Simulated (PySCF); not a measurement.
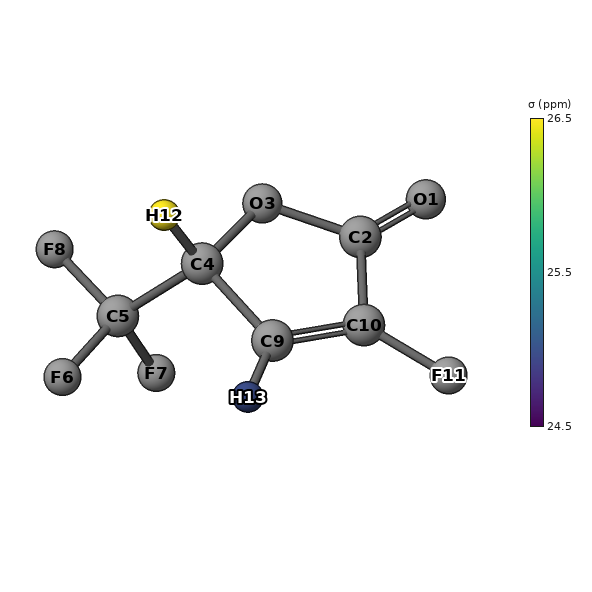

Atoms are coloured by their isotropic NMR shieldings (H only, the others grey). Computed geometry: GFN2-xTB optimisation. No frequency run is at hand to confirm it as a minimum. Properties computed with GIAO PBE0/pcSseg-1 NMR shielding, non-relativistic, gas phase (PySCF 2.14.0).

List the isotropic NMR shieldings of the H atoms.

```tsv
atom	σ (ppm)
H12	26.49
H13	24.97
```

Cost: the PBE0/pcSseg-1 NMR shielding run behind this (13 atoms in its input) needed 37 s on one thread of Arm Neoverse V1, with a peak memory of 0.85 GiB. The host was shared with other jobs, which can slow a run.
